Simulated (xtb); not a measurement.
**AlF4: geometry relaxation (part 1 of 2)**

AlF4, multiplicity 2, computed with GFN1-xTB (xtb 6.7.1).

The geometry comes from this level: GFN2-xTB.

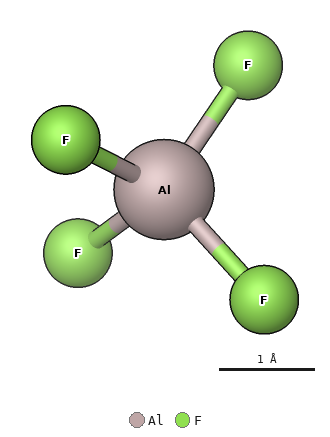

The starting structure (ball-and-stick view, seen at a tilt). Sticks mark near contacts. Bond lengths as drawn: Al–F 1.68 Å.

## The input (mol.json)
```
{
 "schema_name": "qcschema_molecule",
 "schema_version": 2,
 "symbols": [
  "Al",
  "F",
  "F",
  "F",
  "F"
 ],
 "geometry": [
  -0.00011338,
  0.00013228,
  0.00028346,
  0.02267671,
  -0.03494104,
  3.18050355,
  2.99292934,
  0.02059801,
  -1.07604785,
  -1.51427534,
  2.60262531,
  -1.02619687,
  -1.50121733,
  -2.58841456,
  -1.07856119
 ],
 "molecular_charge": 0,
 "molecular_multiplicity": 2
}
```

## File xtb.inp
```
$opt
   exact rf
$scc
   broydamp=0.1
$end
```

Launch command:
```bash
xtb mol.json --wbo --gfn1 -o tight --cycles 100 --input xtb.inp -P 1 > run.log
```

## Output
```
* xtb version 6.7.1
   ID    Z sym.   atoms
    1   13 Al     1
    2    9 F      2-5

           -------------------------------------------------
          |                Calculation Setup                |
           -------------------------------------------------

          program call               : xtb mol.json --wbo --gfn1 -o tight --cycles 100 --input xtb.inp -P 1
          coordinate file            : mol.json
          omp threads                :                     1

########################################################################
[WARNING] Please study the warnings concerning your input carefully
-1- prog_main_parseArguments: The use of '--gfn1' is discouraged, please use '--gfn 1' next time
########################################################################

           -------------------------------------------------
          |                 G F N 1 - x T B                 |
           -------------------------------------------------

      * Hamiltonian:
        H0-scaling (s, p, d)           1.850000    2.250000    2.000000
        zeta-weighting                 0.000000
      * Dispersion:
        s8                             2.400000
        a1                             0.630000
        a2                             5.000000
        s9                             0.000000
      * Repulsion:
        kExp                           1.500000
        rExp                           1.000000
      * Coulomb:
        alpha                          2.000000
        third order                    atomic
        anisotropic                    false
      * Halogen bond correction:
        rad-scale                      1.300000
        damping                        0.440000

          ...................................................
          :                      SETUP                      :
          :.................................................:
          :  # basis functions                  26          :
          :  # atomic orbitals                  25          :
          :  # shells                           11          :
          :  # electrons                        31          :
          :  # halogen bonds                     0          :
          :  max. iterations                   250          :
          :  Hamiltonian                  GFN1-xTB          :
          :  restarted?                      false          :
          :  GBSA solvation                  false          :
          :  PC potential                    false          :
          :  electronic temp.          300.0000000     K    :
          :  accuracy                    1.0000000          :
          :  -> integral cutoff          0.2500000E+02      :
          :  -> integral neglect         0.1000000E-07      :
          :  -> SCF convergence          0.1000000E-05 Eh   :
          :  -> wf. convergence          0.2000000E-04 e    :
          :  Broyden damping             0.1000000          :
          :  net charge                          0          :
          :  unpaired electrons                  0          :
          ...................................................

 iter      E             dE          RMSdq      gap      omega  full diag
   1    -21.9979440 -0.219979E+02  0.619E+00    6.91       0.0  T
   2    -22.0001247 -0.218070E-02  0.552E+00    6.81       1.0  T
   3    -21.9913300  0.879469E-02  0.108E+00    6.13       1.0  T
   4    -21.9845034  0.682658E-02  0.127E+00    6.26       1.0  T
   5    -21.9994993 -0.149959E-01  0.523E-01    6.79       1.0  T
   6    -22.0012950 -0.179567E-02  0.281E-01    6.67       1.0  T
   7    -22.0021081 -0.813055E-03  0.146E-02    6.58       3.1  T
   8    -22.0021100 -0.197124E-05  0.342E-03    6.58      13.1  T
   9    -22.0021101 -0.300164E-07  0.294E-03    6.58      15.2  T
  10    -22.0021101 -0.418204E-07  0.106E-03    6.58      42.2  T
  11    -22.0021101 -0.101279E-07  0.368E-05    6.58    1215.2  T
  12    -22.0021101 -0.157918E-10  0.168E-06    6.58   26594.4  T

   *** convergence criteria satisfied after 12 iterations ***

         #    Occupation            Energy/Eh            Energy/eV
      -------------------------------------------------------------
         1        2.0000           -0.8856510             -24.0998
       ...           ...                  ...                  ...
        10        2.0000           -0.5831923             -15.8695
        11        1.9241           -0.5691972             -15.4886
        12        1.9235           -0.5691896             -15.4884
        13        1.9230           -0.5691835             -15.4883
        14        1.7468           -0.5678508             -15.4520
        15        1.7427           -0.5678306             -15.4515
        16        1.7399           -0.5678166             -15.4511 (HOMO)
        17                         -0.3260408              -8.8720 (LUMO)
        18                         -0.0451398              -1.2283
        19                         -0.0448737              -1.2211
        20                         -0.0360349              -0.9806
        21                         -0.0358958              -0.9768
       ...                                ...                  ...
        25                          0.3773477              10.2682
      -------------------------------------------------------------
                  HL-Gap            0.2417758 Eh            6.5791 eV
             Fermi-level           -0.5068760 Eh          -13.7928 eV

 SCC (total)                   0 d,  0 h,  0 min,  0.004 sec
 SCC setup                      ...        0 min,  0.000 sec (  1.234%)
 Dispersion                     ...        0 min,  0.000 sec (  0.395%)
 classical contributions        ...        0 min,  0.000 sec (  0.269%)
 integral evaluation            ...        0 min,  0.001 sec ( 23.904%)
 iterations                     ...        0 min,  0.002 sec ( 37.041%)
 molecular gradient             ...        0 min,  0.001 sec ( 35.053%)
 printout                       ...        0 min,  0.000 sec (  1.939%)

         :::::::::::::::::::::::::::::::::::::::::::::::::::::
         ::                     SUMMARY                     ::
         :::::::::::::::::::::::::::::::::::::::::::::::::::::
         :: total energy             -21.978269419410 Eh    ::
         :: gradient norm              0.015853278636 Eh/a0 ::
         :: HOMO-LUMO gap              6.579054527999 eV    ::
         ::.................................................::
         :: SCC energy               -22.002110116187 Eh    ::
         :: -> electrostatic           0.044717261298 Eh    ::
         :: repulsion energy           0.024645734532 Eh    ::
         :: dispersion energy         -0.000805037755 Eh    ::
         :: halogen bond corr.         0.000000000000 Eh    ::
         :: add. restraining           0.000000000000 Eh    ::
         :: total charge               0.000000000080 e     ::
         :::::::::::::::::::::::::::::::::::::::::::::::::::::

      -----------------------------------------------------------
     |                   =====================                   |
     |                        A N C O P T                        |
     |                   =====================                   |
     |               Approximate Normal Coordinate               |
     |                Rational Function Optimizer                |
      -----------------------------------------------------------
      -----------------------------------------------------------
     |                   =====================                   |
     |                        A N C O P T                        |
     |                   =====================                   |
     |               Approximate Normal Coordinate               |
     |                Rational Function Optimizer                |
      -----------------------------------------------------------

          ...................................................
          :                      SETUP                      :
          :.................................................:
          :   optimization level             tight          :
          :   max. optcycles                   100          :
          :   ANC micro-cycles                  20          :
          :   degrees of freedom                 9          :
          :.................................................:
          :   RF solver                   davidson          :
          :   write xtbopt.log                true          :
          :   linear?                        false          :
          :   energy convergence         0.1000000E-05 Eh   :
          :   grad. convergence          0.8000000E-03 Eh/α :
          :   maxmium RF displ.          1.0000000          :
          :   Hlow (freq-cutoff)         0.1000000E-01      :
          :   Hmax (freq-cutoff)         5.0000000          :
          :   S6 in model hess.         20.0000000          :
          ...................................................

generating ANC from exact Hessian ...
Using Lindh-Hessian (1995)
 Shifting diagonal of input Hessian by    0.0000000000000000
 Lowest  eigenvalues of input Hessian
    0.000000    0.000000    0.000000    0.000000    0.000000    0.000000
    0.088774    0.088920    0.119841    0.119983    0.120080    0.609672
    1.493949    1.495685    1.497797
 Highest eigenvalues
    0.119983    0.120080    0.609672    1.493949    1.495685    1.497797

........................................................................
.............................. CYCLE    1 ..............................
........................................................................

 iter      E             dE          RMSdq      gap      omega  full diag
   1    -22.0021101 -0.220021E+02  0.760E-07    6.58       0.0  T
   2    -22.0021101 -0.177636E-13  0.148E-06    6.58   30123.5  T
   3    -22.0021101 -0.426326E-13  0.521E-07    6.58   85878.5  T
     SCC iter.                  ...        0 min,  0.000 sec
     gradient                   ...        0 min,  0.001 sec
 * total energy  :   -21.9782694 Eh     change       -0.5329071E-13 Eh
   gradient norm :     0.0158533 Eh/α   predicted     0.0000000E+00 (-100.00%)
   displ. norm   :     0.0259873 α      lambda       -0.4119588E-03
   maximum displ.:     0.0259851 α      in ANC's #6, #2, #1, ...

........................................................................
.............................. CYCLE    2 ..............................
........................................................................

 iter      E             dE          RMSdq      gap      omega  full diag
   1    -22.0039122 -0.220039E+02  0.261E-02    6.69       0.0  T
   2    -22.0039122 -0.108431E-07  0.233E-02    6.69       1.9  T
   3    -22.0038983  0.139308E-04  0.365E-02    6.69       1.2  T
   4    -22.0039122 -0.138880E-04  0.398E-03    6.68      11.2  T
   5    -22.0039123 -0.104239E-06  0.126E-03    6.69      35.4  T
   6    -22.0039123 -0.176319E-07  0.278E-04    6.69     160.6  T
   7    -22.0039123 -0.892854E-09  0.226E-05    6.69    1974.9  T
   8    -22.0039123 -0.584421E-11  0.320E-06    6.69   13993.0  T
     SCC iter.                  ...        0 min,  0.001 sec
     gradient                   ...        0 min,  0.001 sec
 * total energy  :   -21.9786243 Eh     change       -0.3548847E-03 Eh
   gradient norm :     0.0114267 Eh/α   predicted    -0.2061181E-03 ( -41.92%)
   displ. norm   :     0.0667873 α      lambda       -0.7630901E-03
   maximum displ.:     0.0667790 α      in ANC's #6, #2, #1, ...

........................................................................
.............................. CYCLE    3 ..............................
........................................................................

 iter      E             dE          RMSdq      gap      omega  full diag
   1    -22.0083793 -0.220084E+02  0.668E-02    6.97       0.0  T
   2    -22.0083793 -0.344901E-07  0.598E-02    6.97       1.0  T
   3    -22.0082943  0.850567E-04  0.924E-02    6.96       1.0  T
   4    -22.0083791 -0.848398E-04  0.112E-02    6.96       4.0  T
   5    -22.0083791 -0.332717E-07  0.881E-03    6.97       5.1  T
   6    -22.0083800 -0.896082E-06  0.345E-04    6.97     129.7  T
   7    -22.0083800 -0.108915E-08  0.132E-04    6.97     338.1  T
   8    -22.0083800 -0.201798E-09  0.846E-06    6.97    5285.6  T
     SCC iter.                  ...        0 min,  0.001 sec
     gradient                   ...        0 min,  0.001 sec
 * total energy  :   -21.9789830 Eh     change       -0.3586752E-03 Eh
   gradient norm :     0.0009294 Eh/α   predicted    -0.3832464E-03 (   6.85%)
   displ. norm   :     0.0075331 α      lambda       -0.4664730E-05
   maximum displ.:     0.0075297 α      in ANC's #6, #2, #1, ...

........................................................................
.............................. CYCLE    4 ..............................
........................................................................

 iter      E             dE          RMSdq      gap      omega  full diag
   1    -22.0078884 -0.220079E+02  0.754E-03    6.93       0.0  T
   2    -22.0078884  0.575967E-08  0.678E-03    6.93       6.6  T
   3    -22.0078876  0.853452E-06  0.100E-02    6.93       4.5  T
   4    -22.0078884 -0.857279E-06  0.137E-03    6.94      32.6  T
   5    -22.0078884  0.479179E-07  0.232E-03    6.93      19.3  T
   6    -22.0078884 -0.617555E-07  0.241E-05    6.93    1857.9  T
   7    -22.0078884  0.201084E-11  0.274E-05    6.93    1632.1  T
     SCC iter.                  ...        0 min,  0.001 sec
     gradient                   ...        0 min,  0.001 sec
 * total energy  :   -21.9789844 Eh     change       -0.1462829E-05 Eh
   gradient norm :     0.0005390 Eh/α   predicted    -0.2333520E-05 (  59.52%)
   displ. norm   :     0.0027700 α      lambda       -0.9954063E-06
   maximum displ.:     0.0027599 α      in ANC's #6, #2, #1, ...
```

Cost: the xtb run behind this (5 atoms in its input) took 0.05 s of wall time on one thread of Intel Xeon Platinum 8375C (Ice Lake). The host was shared with other jobs, which can slow a run.
